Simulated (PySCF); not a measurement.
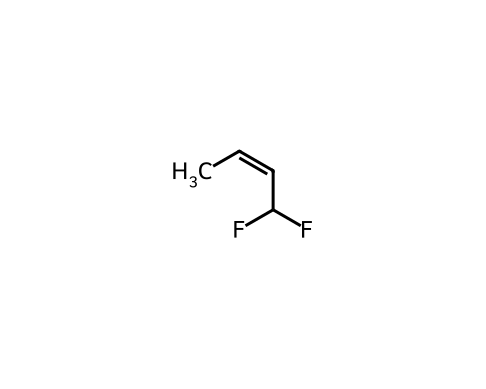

Source: calculation with PySCF.

2D structure.

**Write the SMILES.**

C/C=C\C(F)F

**What is the molecular formula?**

C4H6F2.

**An optimisation with PBE0-D3(BJ)/def2-SVP gave a structure of which point group?**

C1. Other conformers may differ.

Cost: the PBE0-D3(BJ)/def2-SVP geometry optimisation behind this (12 atoms in its input) took 31 s of wall time on one thread of Arm Neoverse V2, with a peak memory of 0.47 GiB. The host was shared with other jobs.
